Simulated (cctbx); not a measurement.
# What bonding does to the structure factors of Al₂Pt

Al₂Pt, cubic, space group Fm3̄m (No. 225); a = 5.948 Å. Static structure factors of the conventional cell, from a PBE density from GPAW (a 450 eV cutoff and 7 × 7 × 7 k-points), are set against those of free spherical atoms at the same places. The cell and the atoms were relaxed with PBE first. The right panel gives the relative changes of the structure factors for X-rays and for electrons, without the weakest reflections.

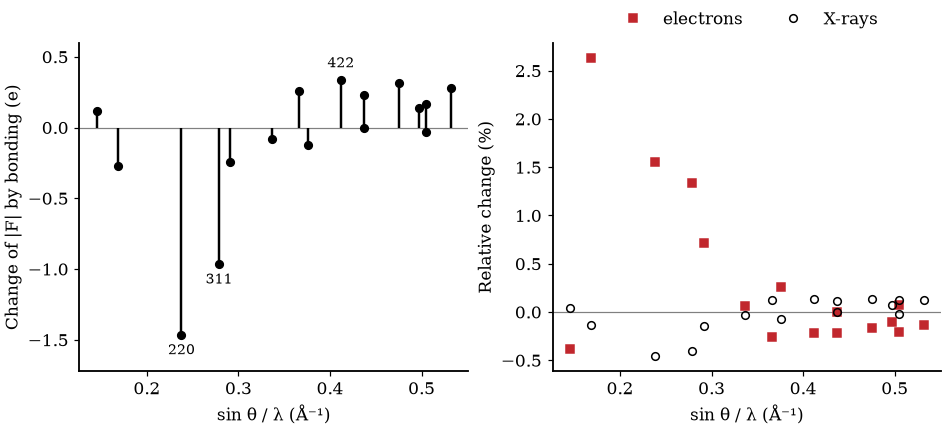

Among the reflections shown the largest change is on 220: |F| goes from 321.85 to 320.39 e, a change of −0.5 %. Past 0.34 Å⁻¹ no reflection shown changes by more than 0.34 e. Bonding rearranges the outer electrons, which are spread out and therefore scatter to small angles alone. Electrons feel the nuclei and the electrons together, and at low angles the two nearly cancel, so the same change of density weighs more: for electrons the structure factor of 200 changes by 2.6 %, for X-rays by −0.1 %.

```
reflection  d (Å)  free atoms (e)  crystal (e)  change (e)
       111  3.434          282.54       282.65       0.115
       200  2.974          197.53       197.26      −0.274
       220  2.103          321.85       320.39      −1.463
       311  1.793          240.36       239.40      −0.964
       222  1.717          173.06       172.81      −0.244
       400  1.487          283.54       283.45      −0.083
       331  1.365          215.96       216.22       0.258
       420  1.330          157.46       157.34      −0.120
```

The run says nothing on whether this crystal structure is the stable one.

Values given without a source come from calculations.

Measured cost of this study's runs, whether or not they are used above (Al2Pt), all on 1 thread of Intel Xeon at 2.80GHz (Skylake/Cascade Lake), shared host:

| program | run | level | atoms | k-mesh | cutoff | wall time |
| --- | --- | --- | --- | --- | --- | --- |
| GPAW | SCF and density | PBE | 3 | 7×7×7 | 450 eV | 28 s |
| cctbx | structure factors | – | – | – | – | 1 s |

Each time is that of one step. Some steps read the files of earlier runs, which need not all be listed here.
